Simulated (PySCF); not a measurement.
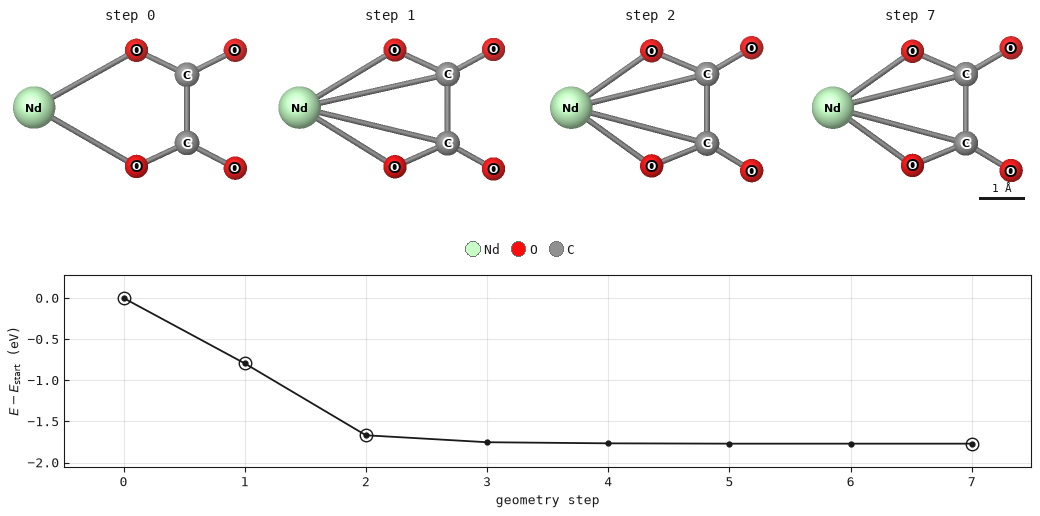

Frames of a relaxation of NdC2O4, marked on the history of the run. The picture is a ball-and-stick view, seen face on.

Computed with RKS PBE0, Nd lcecp-0-SVP with ECP50, O def2-SVP, C def2-SVP; non-relativistic Hamiltonian with scalar-relativistic core potentials; density fitting in PySCF.

The input:
```
mol = gto.M(atom='''
Nd     0.00000     0.00000    -1.32471
O      1.33000    -0.00000     1.00489
O     -1.33000     0.00000     1.00489
C      0.78000    -0.00000     2.15489
C     -0.78000     0.00000     2.15489
O      1.35000    -0.00000     3.25489
O     -1.35000     0.00000     3.25489''',
    basis={'Nd': 'lcecp-0-SVP', 'O': 'def2-SVP', 'C': 'def2-SVP'},
    ecp={'Nd': 'lcecp-0-SVP'},
    charge=0, spin=0)
mf = dft.RKS(mol, xc='PBE0')
mf.grids.atom_grid = (50, 194)  # f atoms: at least (60, 302), unpruned
mf = mf.density_fit()  # Nd AutoAux, O def2-universal-JKFIT, C def2-universal-JKFIT
mf.conv_tol = 1e-08; mf.max_cycle = 55
mf.kernel(dm0)
# quasi-Newton relaxation in Cartesian coordinates to a largest gradient under 0.00045 Eh/bohr, steps kept in the point group
```

Run as
```bash
OMP_NUM_THREADS=2 python run.py
```

What happens along the run?

After 7 geometry steps the energy has fallen by 1.770 eV. The largest force component goes from 4.6 to 0.005 eV/Å. The largest move after the best rigid fit is that of Nd1, 0.43 Å. Largest moves by element: Nd 0.43 Å, O 0.11 Å, C 0.03 Å. Among the contacts that change: Nd1–O2 2.683 → 2.234 Å, Nd1–C4 3.566 → 3.127 Å, O2–C4 1.275 → 1.319 Å, C4–O6 1.239 → 1.201 Å. Among the angles between lasting bonds that change: O2–Nd1–O3 59.4° → 71.6°, Nd1–O3–C5 124.7° → 121.1°, C4–C5–O7 117.4° → 120.8°. The run took 38 s on 2 threads of Arm Neoverse V2 (shared host), peak memory 0.9 GiB. From step 0 to 1: Nd1 moves most (0.12 Å), energy −0.795 eV. From step 1 to 2: Nd1 moves most (0.26 Å), energy −0.874 eV. From step 2 to 7: Nd1 moves most (0.04 Å), energy −0.102 eV.

```
step  E − E(0), eV  largest force component, eV/Å
   0        0.0000                         4.6113
   1       -0.7946                         4.2891
   2       -1.6683                         2.2408
   3       -1.7529                         1.1113
   4       -1.7663                         0.3693
   5       -1.7703                         0.0380
   6       -1.7704                         0.0245
   7       -1.7704                         0.0050
```
